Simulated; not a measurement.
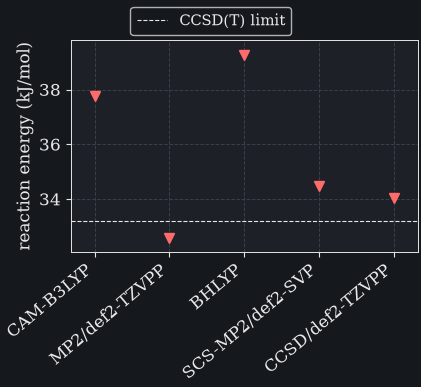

Electronic reaction energy of AlSiNH₃Br (Br[SiH]1[NH][AlH]1) + H₂Se ([SeH2]) → AlSiNH₄Se ([SeH][SiH]1[NH][AlH]1) + HBr (Br) (SMILES in brackets) at several levels (functionals in def2-TZVPP unless a basis is named), isolated molecules at PBE0-D4 triple-zeta geometries, minima by their frequencies, no zero-point or thermal terms. The line is frozen-core CCSD(T) at the basis limit (MP2 extrapolated from triple and quadruple zeta, plus CCSD(T) less MP2 in a smaller set). The distance of MP2/def2-TZVPP, SCS-MP2/def2-SVP and CCSD/def2-TZVPP to the limit includes basis error.

What range do the values span, the line included?

Answer. From 32.6 kJ/mol (MP2/def2-TZVPP) to 39.3 kJ/mol (BHLYP).

What do zero-point energy and temperature add?

Answer. Zero-point change −1.2 kJ/mol; at 298.15 K and 1 bar the CCSD(T) limit plus thermal terms gives an enthalpy of reaction of 32.9 and a free energy of 34.4 kJ/mol (harmonic PBE0-D4 modes, ideal gas).

Known limits of this run: no scalar relativity up to krypton; outer-core shells are correlated without core-valence functions, which makes the correlated values less sure.
